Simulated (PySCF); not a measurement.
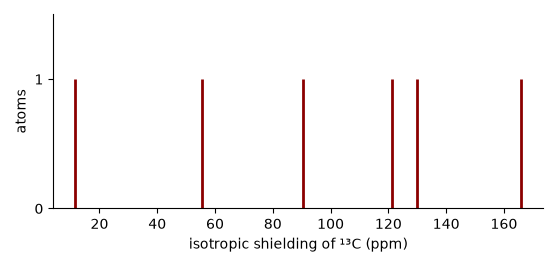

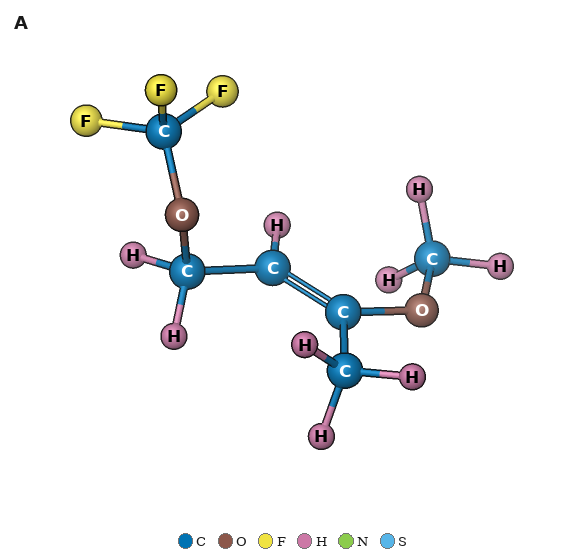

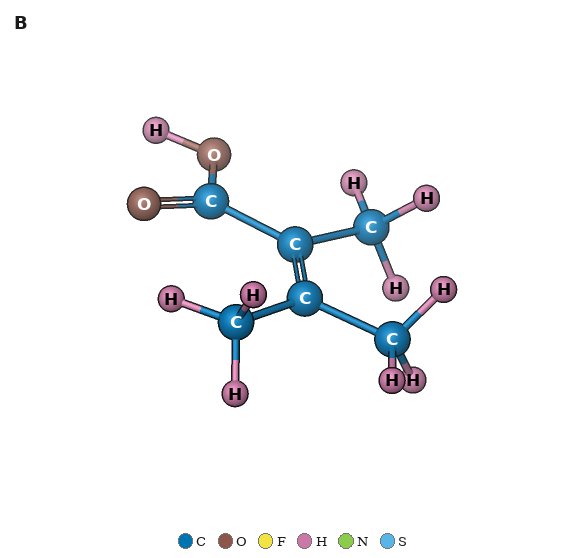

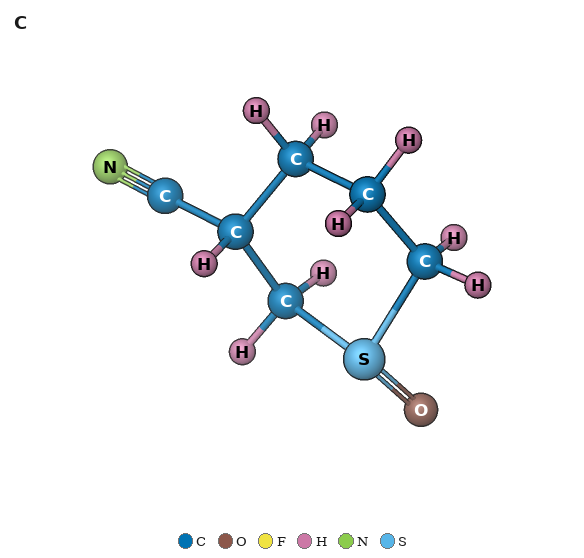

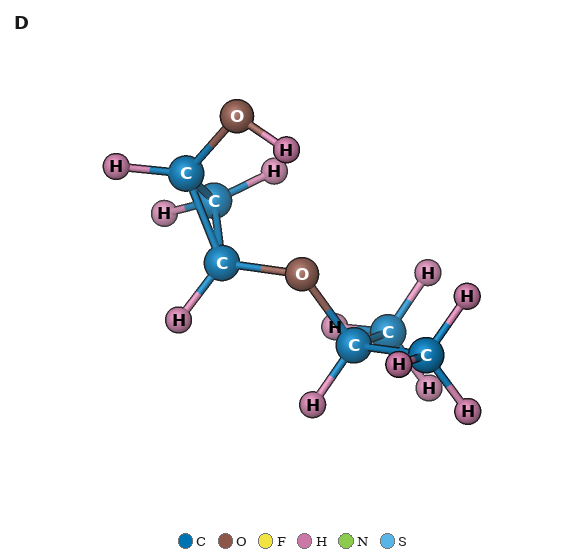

The sticks are computed shieldings of one of the molecules, for one fixed geometry (PBE0-D3(BJ)/def2-SVP) without averaging over rotations. Low shielding means a high chemical shift. Method: GIAO PBE0/pcSseg-1 NMR shielding, non-relativistic, IEF-PCM tetrahydrofuran (PySCF 2.14.0).

**Match the spectrum to a structure.**

A, `CO/C(C)=C/COC(F)(F)F`. Its 6 C atoms give lines at 11.7, 55.3, 90.6, 121.2, 129.8, 165.9 ppm.

Cost: 4 timed runs behind this (PBE0/pcSseg-1 NMR shielding; inputs of 18 to 20 atoms) took 52 s to 1.8 min of wall time each, on one thread (processor not recorded).
